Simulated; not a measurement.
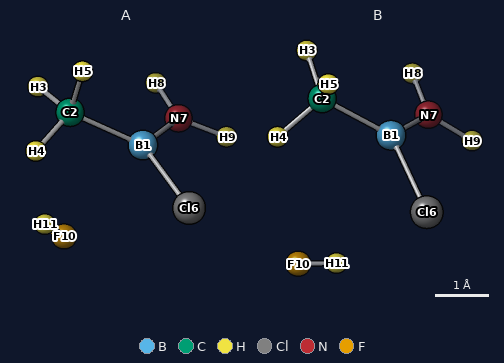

Two geometries of CH₆BClFN, drawn at one scale. One is the start of a relaxation, the other its converged end. The picture is a ball-and-stick view, seen at a tilt.

Method: RKS revPBE/def2-SVP. (no spin polarisation; force threshold 0.03 eV/Å; at most 50 steps)

Q: Which of the two is the end point?

A: Structure B is the relaxed one. The run was meant to prepare an end point of a later path (reaction) calculation, from a guessed geometry; whether the relaxed structure still is that end point isn't judged here. H11 moves most after the best rigid fit: 1.05 Å. By element the largest moves are H 1.05 Å, F 0.68 Å, Cl 0.33 Å, C 0.26 Å, B 0.20 Å, N 0.09 Å. Among the contacts that change: B1–Cl6 1.810 → 1.836 Å, B1–C2 1.598 → 1.576 Å, F10–H11 0.931 → 0.944 Å, B1–N7 1.405 → 1.400 Å. Bond angles that change, for instance: B1–C2–H4 113.9° → 108.8°, C2–B1–N7 122.6° → 125.7°, B1–C2–H5 108.4° → 111.3°. Among other motions, groups turn about B1–C2 by about 30°. After 22 accepted moves (27 points after the start) the energy has fallen by 27.1 kJ/mol. Largest force component: 0.51 eV/Å at the start, 0.025 eV/Å at the end. The line search rejected the trial steps at points 2, 13, 16, 21, 22 of the run, counted from 0. Cost: 67 s on 2 threads of Arm Neoverse V1, with other jobs on the host, peak memory 0.18 GiB.
